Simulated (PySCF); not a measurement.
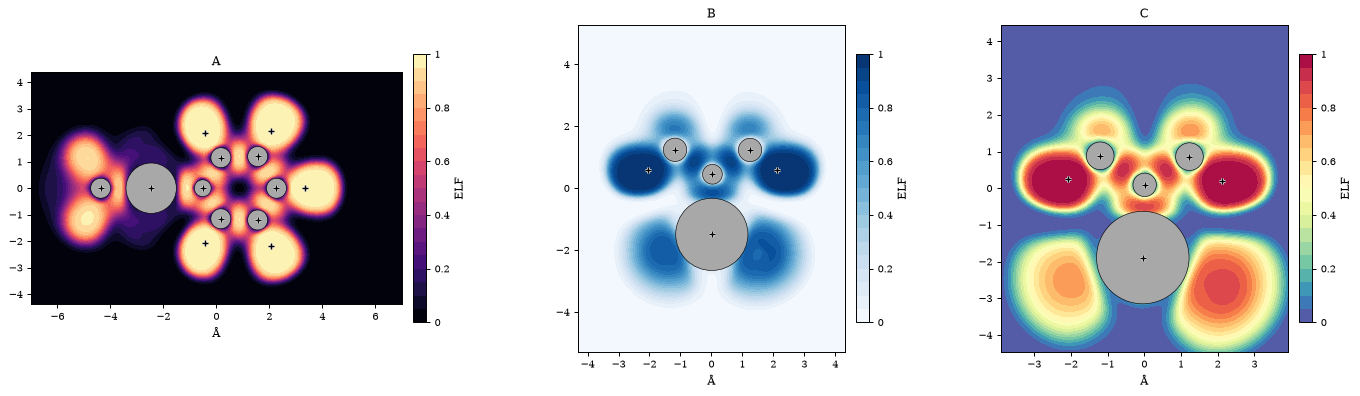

The electron localisation function of 3 systems, each on a plane through atoms (crosses mark nuclei in the plane; grey discs cover the cores).

Computed with CAM-B3LYP/def2-SVPD, SCF density, gas phase, scalar-relativistic core potentials on the heavy atoms (PySCF 2.14.0).

System 1: C₆H₈CuN, the plane of atoms C5, C4 and H9. Geometry: PBE0-D3(BJ)/def2-SVP.

```yaml
atoms:
  - { symbol: Cu, position_ang: [0.0160, -0.0005, -1.8736] }
  - { symbol: N, position_ang: [-0.0005, -0.0009, 0.0708] }
  - { symbol: C, position_ang: [0.0413, 1.1505, 0.7558] }
  - { symbol: C, position_ang: [0.0330, 1.1942, 2.1447] }
  - { symbol: C, position_ang: [-0.0214, -0.0034, 2.8539] }
  - { symbol: C, position_ang: [-0.0654, -1.1996, 2.1423] }
  - { symbol: C, position_ang: [-0.0532, -1.1531, 0.7531] }
  - { symbol: H, position_ang: [0.0825, 2.0659, 0.1602] }
  - { symbol: H, position_ang: [0.0695, 2.1571, 2.6571] }
  - { symbol: H, position_ang: [-0.0294, -0.0039, 3.9464] }
  - { symbol: H, position_ang: [-0.1083, -2.1637, 2.6519] }
  - { symbol: H, position_ang: [-0.0867, -2.0678, 0.1559] }
  - { symbol: C, position_ang: [0.0222, -0.0012, -3.7806] }
  - { symbol: H, position_ang: [-1.0021, 0.0554, -4.1912] }
  - { symbol: H, position_ang: [0.4837, -0.9187, -4.1877] }
  - { symbol: H, position_ang: [0.5844, 0.8558, -4.1927] }
```

System 2: C₂H₆Cl₃NZr (Zr(NMe2)Cl3), the plane of atoms N2, Zr1 and C3. Geometry: PBE0-D3(BJ)/def2-SVP; core potentials replace the inner electrons of Zr.

```json
{"atom": "Zr", "x (Å)": "-0.5692", "y (Å)": "-0.4998", "z (Å)": "-1.6235"}
{"atom": "N", "x (Å)": "0.0811", "y (Å)": "0.1001", "z (Å)": "0.1494"}
{"atom": "C", "x (Å)": "1.3332", "y (Å)": "-0.3717", "z (Å)": "0.6995"}
{"atom": "C", "x (Å)": "-0.6831", "y (Å)": "0.9487", "z (Å)": "1.0363"}
{"atom": "H", "x (Å)": "2.0030", "y (Å)": "0.4721", "z (Å)": "0.9475"}
{"atom": "H", "x (Å)": "1.8633", "y (Å)": "-1.0114", "z (Å)": "-0.0236"}
{"atom": "H", "x (Å)": "1.1698", "y (Å)": "-0.9638", "z (Å)": "1.6184"}
{"atom": "H", "x (Å)": "-1.6241", "y (Å)": "1.2659", "z (Å)": "0.5611"}
{"atom": "H", "x (Å)": "-0.9375", "y (Å)": "0.4212", "z (Å)": "1.9737"}
{"atom": "H", "x (Å)": "-0.1166", "y (Å)": "1.8615", "z (Å)": "1.2968"}
{"atom": "Cl", "x (Å)": "1.3334", "y (Å)": "-0.8785", "z (Å)": "-2.9522"}
{"atom": "Cl", "x (Å)": "-2.0857", "y (Å)": "1.1098", "z (Å)": "-2.4126"}
{"atom": "Cl", "x (Å)": "-1.7371", "y (Å)": "-2.5062", "z (Å)": "-1.2487"}
```

System 3: C₄H₁₂N₂O₂W (WO2(NMe2)2), the plane of atoms N4, C6 and H10. Geometry: PBE0-D3(BJ)/def2-SVP; core potentials replace the inner electrons of W.

```yaml
atoms:
  - { symbol: W, position_ang: [1.0090, -0.0183, 0.8057] }
  - { symbol: O, position_ang: [0.8433, -0.1097, 2.5149] }
  - { symbol: O, position_ang: [2.6253, 0.0454, 0.2232] }
  - { symbol: N, position_ang: [0.0990, 1.5956, 0.1998] }
  - { symbol: C, position_ang: [0.4501, 2.2798, -1.0259] }
  - { symbol: C, position_ang: [-1.0148, 2.1913, 0.9050] }
  - { symbol: H, position_ang: [-0.3714, 2.2323, -1.7652] }
  - { symbol: H, position_ang: [1.3474, 1.8346, -1.4787] }
  - { symbol: H, position_ang: [0.6654, 3.3465, -0.8295] }
  - { symbol: H, position_ang: [-1.1895, 1.6793, 1.8616] }
  - { symbol: H, position_ang: [-0.8130, 3.2563, 1.1235] }
  - { symbol: H, position_ang: [-1.9450, 2.1400, 0.3084] }
  - { symbol: N, position_ang: [0.1678, -1.5989, 0.0354] }
  - { symbol: C, position_ang: [0.5592, -2.1579, -1.2406] }
  - { symbol: C, position_ang: [-0.9321, -2.2932, 0.6681] }
  - { symbol: H, position_ang: [0.8108, -3.2296, -1.1362] }
  - { symbol: H, position_ang: [1.4450, -1.6422, -1.6374] }
  - { symbol: H, position_ang: [-0.2545, -2.0735, -1.9852] }
  - { symbol: H, position_ang: [-1.1431, -1.8691, 1.6599] }
  - { symbol: H, position_ang: [-1.8539, -2.2286, 0.0600] }
  - { symbol: H, position_ang: [-0.6917, -3.3641, 0.8037] }
```

Q: Which map belongs to which system?

A: Panel A is system 1, C₆H₈CuN: the plane holds Cu, N, C and H. C–N (1.34 Å): the ELF peaks at about 0.90 between the atoms, as expected for localised, covalent bonding. Panel B is system 3, C₄H₁₂N₂O₂W: the plane holds W, N, C and H. C–N (1.45 Å): the ELF peaks at about 0.95 between the atoms, as expected for a covalent bond. Panel C is system 2, C₂H₆Cl₃NZr: the plane holds Zr, N, C and H. C–N (1.45 Å): the ELF peaks at about 0.95 between the atoms: a covalent bond.

Cost: 3 timed runs behind this (TDDFT CAM-B3LYP/def2-SVPD; inputs of 13 to 21 atoms) needed 1.8 to 2.9 min of wall time each, on one thread of Arm Neoverse V1. The hosts were shared with other jobs.
